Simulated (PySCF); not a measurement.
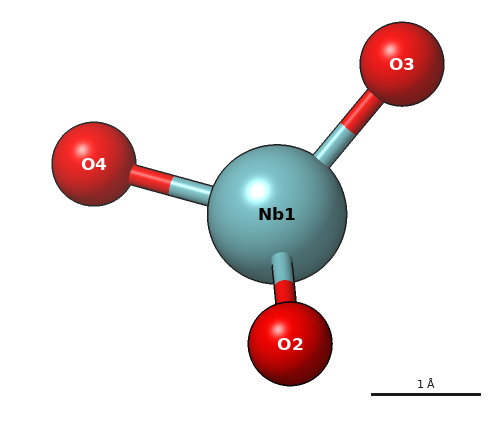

Numbered structure. The species has charge −1 and is a spin singlet. The computed structure is the end point of a PBE/def2-SVPD with core potentials optimisation.

Give the bond lengths.

| bond | length (Å) |
| --- | --- |
| Nb1–O2 | 1.801 |
| Nb1–O3 | 1.801 |
| Nb1–O4 | 1.801 |

The search tried a few shapes and spins; others may lie lower.

Cost: the calculation behind this (4 atoms in its input) needed 17 s on 4 threads (processor not recorded).
